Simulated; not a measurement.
# C4H9As: single point in a Gaussian basis in Python

The task is a single point in a Gaussian basis, for C4H9As. SMILES: C1CC[AsH]C1.

Computed with an electronic-structure code, driven from Python. Level of theory: B3LYP/def2-SVPD.

### 1 Starting point

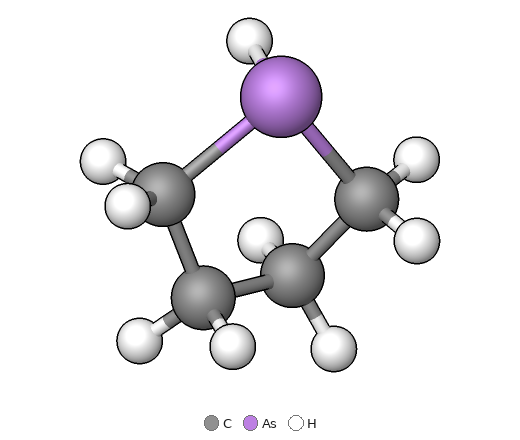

The starting structure, viewed from a chosen angle; carbon grey, arsenic purple, hydrogen white.

No structure file is read: the coordinates are typed or built in the script.

### 2 The script

c4h9as_energy.py reads:

```python
"""Electronic structure of the C4H9As molecule."""

import dft


def main() -> None:
    geometry_ang = [
        ("C", [0.4596, -0.7792, -0.6433]),
        ("C", [-0.9681, -0.6442, -0.1291]),
        ("C", [-1.1819, 0.7845, 0.3559]),
        ("As", [0.5255, 1.4507, 1.079]),
        ("C", [1.3952, -0.1704, 0.3885]),
        ("H", [0.7125, -1.8477, -0.8143]),
        ("H", [0.56, -0.2301, -1.6054]),
        ("H", [-1.6953, -0.8958, -0.9308]),
        ("H", [-1.1192, -1.3484, 0.7187]),
        ("H", [-1.9663, 0.8136, 1.1413]),
        ("H", [-1.492, 1.4322, -0.4917]),
        ("H", [0.8477, 2.2398, -0.2331]),
        ("H", [2.3784, 0.0761, -0.0648]),
        ("H", [1.5441, -0.8813, 1.2291]),
    ]
    system = dft.Crystal.molecule()
    for symbol, xyz in geometry_ang:
        system = system.atom(symbol, xyz)

    calculation = (
        system.calculation()
        .basis(gaussian="def2-SVPD")
        .functional("B3LYP")
    )
    trace = []
    outcome = calculation.session().plan().execute(on_event=trace.append)
    r = outcome.report
    for event in trace:
        if event["event"] == "mean_field_evaluation" and event["data"]["evaluation"] <= 25:
            print("pass {evaluation:3d}  E = {energy_ev:.6f} eV  gradient {gradient_ev:.1e}".format(**event["data"]))

    print("reference energy %16.6f eV" % r["reference_energy_ev"])
    print("total energy     %16.6f eV" % r["free_energy_ev"])
    print("occupied orbitals outside the frozen core (up, down):", r["n_occupied"], " frozen:", r["n_frozen"], " virtual:", r["n_virtual"])


if __name__ == "__main__":
    main()
```

### 3 The run

Run with:

```console
$ python c4h9as_energy.py
```

Log:

```text
pass   1  E = -65116.035541 eV  gradient 6.6e+01
pass   2  E = -65098.080599 eV  gradient 1.0e+02
pass   3  E = -65126.799584 eV  gradient 7.5e+00
pass   4  E = -65126.944035 eV  gradient 2.3e+00
pass   5  E = -65126.957017 eV  gradient 6.7e-01
pass   6  E = -65126.957924 eV  gradient 1.4e-01
pass   7  E = -65126.953095 eV  gradient 1.6e-01
pass   8  E = -65126.953154 eV  gradient 2.7e-02
pass   9  E = -65127.099292 eV  gradient 3.1e-01
pass  10  E = -65127.099485 eV  gradient 6.0e-02
pass  11  E = -65127.099486 eV  gradient 5.9e-02
pass  12  E = -65127.099494 eV  gradient 8.8e-03
pass  13  E = -65127.099495 eV  gradient 2.4e-03
pass  14  E = -65127.099495 eV  gradient 5.7e-04
pass  15  E = -65127.099495 eV  gradient 5.7e-04
pass  16  E = -65127.099495 eV  gradient 9.5e-05
pass  17  E = -65127.099495 eV  gradient 2.5e-05
pass  18  E = -65127.099495 eV  gradient 2.5e-05
reference energy    -65127.099794 eV
total energy        -65127.099794 eV
occupied orbitals outside the frozen core (up, down): [33, 33]  frozen: 0  virtual: [157, 157]
```

It took 19 s on 1 thread of Arm Neoverse N1, shared host; peak memory 0.51 GiB.

### 4 Size and end state of the run

From the engine's report, whether the script printed it or not:

| item | value |
| --- | --- |
| SCF cycles in all | 18 |
| orbitals | 190 |
| total energy (eV) | -65127.09979 |

### 5 The command-line twin

Run from a file, the same calculation prints its log.

input.yaml reads:

```yaml
crystal:
  periodic: [false, false, false]
  atoms:
    - { symbol: C, position_ang: [0.4596, -0.7792, -0.6433] }
    - { symbol: C, position_ang: [-0.9681, -0.6442, -0.1291] }
    - { symbol: C, position_ang: [-1.1819, 0.7845, 0.3559] }
    - { symbol: As, position_ang: [0.5255, 1.4507, 1.079] }
    - { symbol: C, position_ang: [1.3952, -0.1704, 0.3885] }
    - { symbol: H, position_ang: [0.7125, -1.8477, -0.8143] }
    - { symbol: H, position_ang: [0.56, -0.2301, -1.6054] }
    - { symbol: H, position_ang: [-1.6953, -0.8958, -0.9308] }
    - { symbol: H, position_ang: [-1.1192, -1.3484, 0.7187] }
    - { symbol: H, position_ang: [-1.9663, 0.8136, 1.1413] }
    - { symbol: H, position_ang: [-1.492, 1.4322, -0.4917] }
    - { symbol: H, position_ang: [0.8477, 2.2398, -0.2331] }
    - { symbol: H, position_ang: [2.3784, 0.0761, -0.0648] }
    - { symbol: H, position_ang: [1.5441, -0.8813, 1.2291] }
basis:
  gaussian: { orbitals: def2-SVPD }
hamiltonian:
  xc: b3lyp
```

Run with:

```console
$ dft run input.yaml --threads 1 --pin off --max-ram 4096MiB --backend cpu --events-out ev --progress --plain --runs-dir out
```

Log:

```text
Warning: RAYON_NUM_THREADS=1 ignored (pool sized by the plan → 1); use --threads N
Engine: dft, aarch64-unknown-linux-gnu
Functional definition: B3LYP
  parameter a0 = 0.2
  parameter ax = 0.72
  parameter ac = 0.81
  exchange = (1 - a0 - ax)*slater_x + ax*b88_x + a0*exact_x
  correlation = (1 - ac)*vwn_rpa_c + ac*lyp_c
1682 factors; their error is unknown
mean field evaluation 1: about -65116.0355 eV, gradient 6.6e1 eV
mean field evaluation 2: about -65098.0806 eV, gradient 1.0e2 eV
mean field evaluation 4: about -65126.9440 eV, gradient 2.3e0 eV
mean field evaluation 8: about -65126.9532 eV, gradient 2.7e-2 eV
mean field evaluation 16: about -65127.0995 eV, gradient 9.5e-5 eV
mean field -65127.09949464 eV, -2393.3767616946 hartree, gradient 2.5e-5 eV, S^2 0.000000; 0 other end points of the search recorded, 0 dependent functions left out
reference -65127.09979440 eV, -2393.3767727104 hartree; 33, 33 occupied and 157, 157 virtual orbitals, 1682 factors
Total energy: -65127.09979440 eV, -2393.3767727104 hartree
```

It took 18 s on 1 thread of Arm Neoverse N1, shared host; peak memory 0.44 GiB.

Script and command line differ by 0.000 meV in the energy.

### 6 Outcome

```
    quantity           value
total energy  -65127.0998 eV
```

The run converged in 18 cycles with 190 orbitals. The geometry is a force-field or estimated start, not a minimum of this method, and the basis set is short of its limit. b3lyp holds the VWN-RPA fit, as in Gaussian; the form of ORCA and Turbomole is b3lyp5. Early passes use coarser integrals and grids, so their energies can't be compared with the last.
